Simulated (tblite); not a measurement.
# C6H5FSi: geometry relaxation

System: C6H5FSi, SMILES C#CC1=CC(F)=C[SiH2]1.
Method: GFN2-xTB geometry optimisation, gas phase (tblite 0.8.0).

It belongs to a series of runs on one base structure; here: constitutional isomer.

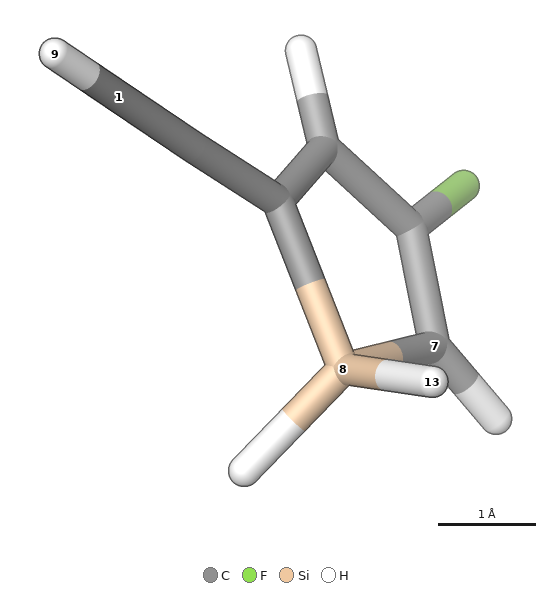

Fig. 1: The starting structure (stick view, seen at a tilt; atoms are numbered from 1 in the order of the input). Bond lengths as drawn: C–C 1.21 to 1.45 Å, C–F 1.34 Å, C–H 1.06 to 1.10 Å, C–Si 1.88 Å and H–Si 1.48 to 1.49 Å.

**Key numbers**

- outcome: converged
- total energy: −591.3644 eV
- hardware: 1 CPU thread, shared host
- peak memory: 0.18 GiB

**Input**
```
{"job": {"kind": "relax", "xc": "GFN2-xTB", "basis": "xTB"}, "charge": 0, "multiplicity": 1}
C      3.147700     0.443400     0.510800
C      1.960300     0.250000     0.351300
C      0.595500    -0.001000     0.195900
C     -0.180600    -0.810300     0.926200
C     -1.569600    -0.865500     0.530300
F     -2.450500    -1.643500     1.174600
C     -1.918100    -0.099000    -0.527700
Si    -0.413800     0.837900    -1.155000
H      4.185900     0.618200     0.650300
H      0.165900    -1.408400     1.775700
H     -2.901200    -0.014400    -0.964700
H     -0.049600     0.393900    -2.526400
H     -0.576200     2.299200    -0.959200
```

The first line tells a small driver script what to run in tblite; the rest is the geometry in Å.

Launched with:
```bash
OMP_NUM_THREADS=1 python <driver script> task.json out
```

**The program's output**
```
step      E/eV     max force
  0    -591.25473    1.415
  1    -591.28441    1.896
  2    -591.30146    1.461
  3    -591.32172    0.473
  4    -591.33244    0.326
  5    -591.34733    0.344
  6    -591.35346    0.234
  7    -591.35649    0.131
  8    -591.35848    0.133
  9    -591.36006    0.106
 10    -591.36112    0.084
 11    -591.36181    0.062
 12    -591.36229    0.062
 13    -591.36269    0.060
 14    -591.36305    0.068
 15    -591.36331    0.052
 16    -591.36346    0.033
 17    -591.36355    0.032
 18    -591.36363    0.025
 19    -591.36370    0.025
 20    -591.36376    0.022
 21    -591.36381    0.018
 22    -591.36384    0.015
 23    -591.36388    0.020
 24    -591.36390    0.015
 25    -591.36392    0.010
 26    -591.36394    0.013
 27    -591.36397    0.017
 28    -591.36403    0.030
 29    -591.36413    0.038
 30    -591.36423    0.033
 31    -591.36430    0.019
 32    -591.36433    0.012
 33    -591.36435    0.011
 34    -591.36436    0.010
 35    -591.36437    0.008
```

**Trajectory as extended XYZ (Å, eV, eV/Å), 8 of the 36 frames kept, from step=0 to step=35**
```
13
Properties=species:S:1:pos:R:3:forces:R:3 step=0 energy=-591.25473
C     3.1477    0.4434    0.5108   -0.5470  -0.0880  -0.0630
C     1.9603    0.2500    0.3513    0.9880  -0.1680   0.5170
C     0.5955   -0.0010    0.1959    0.6980   0.4770  -0.3100
C    -0.1806   -0.8103    0.9262   -0.0570  -0.7690   0.9440
C    -1.5696   -0.8655    0.5303   -0.2700   0.8030  -1.1330
F    -2.4505   -1.6435    1.1746    0.1400  -0.1380   0.2310
C    -1.9181   -0.0990   -0.5277   -0.0140  -0.0960   0.1470
Si   -0.4138    0.8379   -1.1550   -0.4820   0.1910  -0.4970
H     4.1859    0.6182    0.6503   -0.4860  -0.0360  -0.1240
H     0.1659   -1.4084    1.7757   -0.1200   0.2410  -0.3460
H    -2.9012   -0.0144   -0.9647    0.0090  -0.2710   0.3360
H    -0.0496    0.3939   -2.5264   -0.0150   0.2210   0.4030
H    -0.5762    2.2992   -0.9592    0.1550  -0.3660  -0.1050
13
Properties=species:S:1:pos:R:3:forces:R:3 step=5 energy=-591.34733
C     3.1454    0.4427    0.5121    0.3360   0.0520   0.0550
C     1.9711    0.2192    0.3912   -0.2240  -0.1010   0.0550
C     0.6083    0.0090    0.1916   -0.1180  -0.0930   0.0770
C    -0.1797   -0.8100    0.9276    0.0860   0.1420  -0.1530
C    -1.5654   -0.8426    0.4989    0.0790  -0.0530   0.1040
F    -2.4209   -1.6360    1.1768    0.0710   0.0270  -0.0110
C    -1.9269   -0.0877   -0.5422   -0.2380  -0.0020  -0.0870
Si   -0.4363    0.8405   -1.1695    0.1030  -0.0190   0.0740
H     4.1724    0.6203    0.6427   -0.0530  -0.0050  -0.0170
H     0.1587   -1.4033    1.7661   -0.0680   0.0350  -0.0680
H    -2.9234   -0.0424   -0.9375   -0.1150  -0.1200   0.1140
H    -0.0462    0.4131   -2.5051    0.0820   0.0350  -0.1050
H    -0.5615    2.2778   -0.9706    0.0600   0.1020  -0.0370
13
Properties=species:S:1:pos:R:3:forces:R:3 step=10 energy=-591.36112
C     3.1507    0.4410    0.5172   -0.0350  -0.0180   0.0110
C     1.9749    0.2057    0.4105    0.0070   0.0390  -0.0420
C     0.6121    0.0109    0.1916   -0.0150   0.0440  -0.0610
C    -0.1814   -0.8022    0.9166   -0.0330  -0.0350   0.0370
C    -1.5642   -0.8373    0.4939   -0.0180  -0.0010  -0.0140
F    -2.4049   -1.6357    1.1818   -0.0090  -0.0090   0.0110
C    -1.9457   -0.0889   -0.5482    0.0380  -0.0010   0.0170
Si   -0.4358    0.8405   -1.1699   -0.0660   0.0190  -0.0480
H     4.1749    0.6216    0.6407    0.0630  -0.0020   0.0220
H     0.1455   -1.3981    1.7543   -0.0070  -0.0220   0.0220
H    -2.9576   -0.0723   -0.9111    0.0140  -0.0190   0.0300
H    -0.0293    0.4272   -2.5139    0.0200   0.0430   0.0430
H    -0.5437    2.2880   -0.9814    0.0420  -0.0400  -0.0270
13
Properties=species:S:1:pos:R:3:forces:R:3 step=15 energy=-591.36331
C     3.1510    0.4376    0.5221   -0.0300  -0.0060  -0.0030
C     1.9734    0.2142    0.4008    0.0020   0.0110  -0.0130
C     0.6084    0.0143    0.1862    0.0210  -0.0020   0.0130
C    -0.1811   -0.8016    0.9161    0.0120  -0.0030   0.0010
C    -1.5641   -0.8395    0.4954    0.0040   0.0050   0.0000
F    -2.4051   -1.6370    1.1840    0.0070  -0.0050   0.0080
C    -1.9483   -0.0915   -0.5457   -0.0030  -0.0050   0.0040
Si   -0.4460    0.8411   -1.1744    0.0230  -0.0080   0.0150
H     4.1781    0.6182    0.6454   -0.0470  -0.0200   0.0090
H     0.1414   -1.4002    1.7546    0.0260   0.0110  -0.0040
H    -2.9622   -0.0820   -0.8999   -0.0210   0.0020  -0.0090
H    -0.0193    0.4393   -2.5124    0.0050   0.0050  -0.0140
H    -0.5305    2.2876   -0.9900    0.0020   0.0150  -0.0080
13
Properties=species:S:1:pos:R:3:forces:R:3 step=20 energy=-591.36376
C     3.1471    0.4361    0.5229    0.0130   0.0020   0.0020
C     1.9701    0.2172    0.3961   -0.0090  -0.0120   0.0110
C     0.6068    0.0149    0.1854   -0.0130   0.0000  -0.0070
C    -0.1798   -0.8022    0.9164    0.0000   0.0090  -0.0060
C    -1.5635   -0.8397    0.4964    0.0050  -0.0090   0.0080
F    -2.4027   -1.6383    1.1864    0.0030   0.0020  -0.0010
C    -1.9492   -0.0924   -0.5450   -0.0040  -0.0020   0.0030
Si   -0.4457    0.8410   -1.1744   -0.0200   0.0030  -0.0080
H     4.1729    0.6134    0.6497    0.0080  -0.0050   0.0090
H     0.1477   -1.3987    1.7545    0.0060   0.0070  -0.0090
H    -2.9645   -0.0834   -0.8986    0.0160   0.0020   0.0030
H    -0.0165    0.4437   -2.5134   -0.0010  -0.0010  -0.0050
H    -0.5270    2.2889   -0.9940   -0.0030   0.0030  -0.0020
13
Properties=species:S:1:pos:R:3:forces:R:3 step=25 energy=-591.36392
C     3.1459    0.4352    0.5237    0.0020  -0.0040   0.0050
C     1.9688    0.2161    0.3970    0.0050   0.0060  -0.0060
C     0.6055    0.0163    0.1829    0.0050   0.0040  -0.0020
C    -0.1792   -0.8009    0.9153    0.0020  -0.0010  -0.0010
C    -1.5630   -0.8407    0.4975   -0.0010   0.0050  -0.0040
F    -2.4011   -1.6393    1.1883    0.0020  -0.0010   0.0010
C    -1.9494   -0.0933   -0.5437    0.0000   0.0030  -0.0030
Si   -0.4489    0.8419   -1.1764    0.0070   0.0010   0.0010
H     4.1718    0.6096    0.6543    0.0050  -0.0040   0.0080
H     0.1525   -1.3962    1.7524    0.0000  -0.0010   0.0010
H    -2.9640   -0.0837   -0.8976   -0.0070  -0.0030   0.0020
H    -0.0164    0.4451   -2.5151   -0.0100  -0.0010   0.0020
H    -0.5271    2.2904   -0.9962   -0.0090  -0.0050  -0.0020
13
Properties=species:S:1:pos:R:3:forces:R:3 step=30 energy=-591.36423
C     3.1486    0.4289    0.5325    0.0130  -0.0020   0.0080
C     1.9714    0.2199    0.3927   -0.0120   0.0010  -0.0030
C     0.6079    0.0227    0.1759   -0.0200  -0.0200   0.0150
C    -0.1745   -0.7963    0.9099   -0.0090  -0.0030   0.0070
C    -1.5605   -0.8399    0.4978    0.0110   0.0010  -0.0030
F    -2.3956   -1.6404    1.1915    0.0270   0.0160  -0.0090
C    -1.9512   -0.0937   -0.5425   -0.0070   0.0060  -0.0100
Si   -0.4525    0.8436   -1.1795   -0.0220  -0.0010  -0.0040
H     4.1743    0.5951    0.6742    0.0080   0.0010   0.0000
H     0.1618   -1.3901    1.7460   -0.0010  -0.0050   0.0040
H    -2.9674   -0.0863   -0.8939    0.0160   0.0000   0.0080
H    -0.0279    0.4458   -2.5194    0.0000  -0.0060  -0.0140
H    -0.5389    2.2912   -1.0031   -0.0040   0.0120   0.0030
13
Properties=species:S:1:pos:R:3:forces:R:3 step=35 energy=-591.36437
C     3.1494    0.4258    0.5369   -0.0030  -0.0020   0.0020
C     1.9719    0.2213    0.3912    0.0000   0.0000   0.0000
C     0.6081    0.0241    0.1740    0.0000   0.0050  -0.0040
C    -0.1728   -0.7951    0.9090    0.0020   0.0010  -0.0030
C    -1.5582   -0.8389    0.4970   -0.0010   0.0000   0.0010
F    -2.3907   -1.6396    1.1922   -0.0010  -0.0030   0.0030
C    -1.9516   -0.0935   -0.5427    0.0040   0.0000   0.0000
Si   -0.4554    0.8447   -1.1817    0.0070   0.0030  -0.0020
H     4.1753    0.5901    0.6811   -0.0020   0.0000  -0.0020
H     0.1642   -1.3892    1.7448   -0.0030   0.0000   0.0000
H    -2.9681   -0.0875   -0.8918    0.0010   0.0000   0.0010
H    -0.0324    0.4452   -2.5225   -0.0020   0.0010   0.0020
H    -0.5439    2.2929   -1.0052    0.0000  -0.0030   0.0000
```

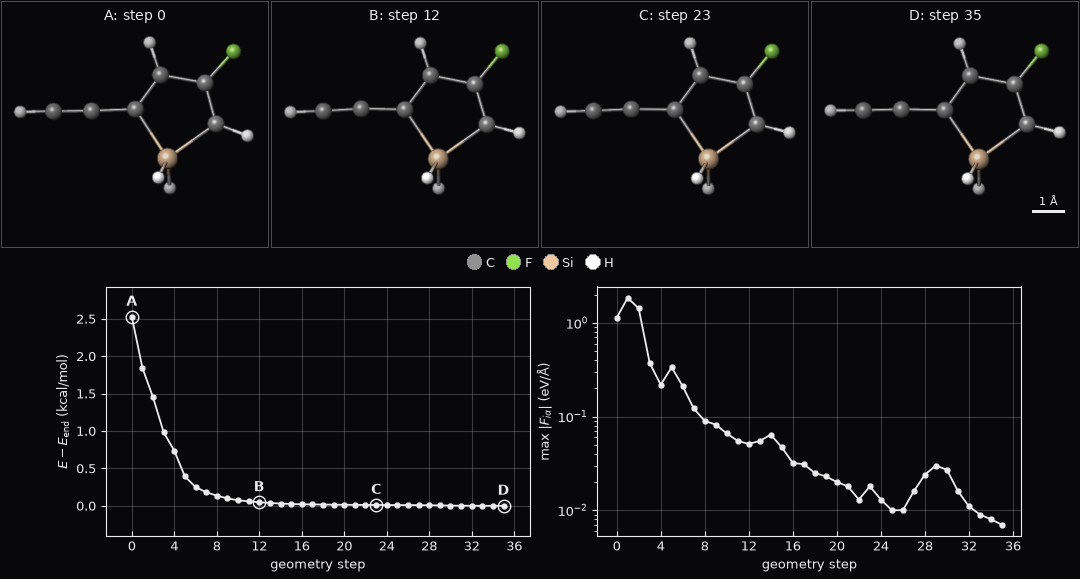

Fig. 2: Frames of the relaxation (ball-and-stick view, seen at a tilt) above the curves, on which the letters mark them (steps are counted from 0).

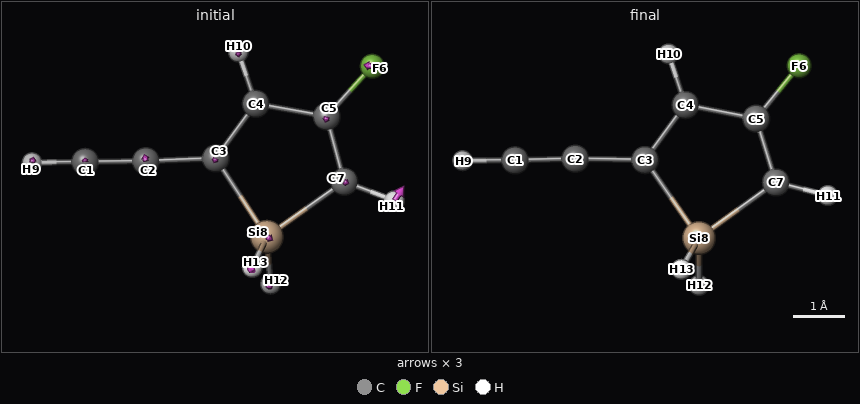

Fig. 3: Before (left) and after (right) the relaxation, at one scale (ball-and-stick view, seen at a tilt). The pink arrows give the displacements, magnified 3 times. After 35 geometry steps the energy has fallen by 2.53 kcal/mol. Largest force component: 1.1 eV/Å at the start, 0.007 eV/Å at the end. The largest move after the best rigid fit is that of H11, 0.12 Å. Largest moves by element: H 0.12 Å, F 0.06 Å, C 0.05 Å, Si 0.05 Å. Among the contacts that change: Si8–H12 1.487 → 1.462 Å, C3–Si8 1.883 → 1.908 Å, Si8–H13 1.483 → 1.462 Å, C4–H10 1.095 → 1.079 Å. Among the angles that change: Si8–C7–H11 123.7° → 129.8°, C2–C3–Si8 121.6° → 126.5°, C5–C7–H11 126.6° → 122.2°. (Atoms are counted from 1 in the order of the input.)

The GFN2-xTB geometry optimisation behind this (13 atoms in its input) needed 0.25 s of wall time on one thread of Arm Neoverse V1. The machine was shared, so the time is rough.
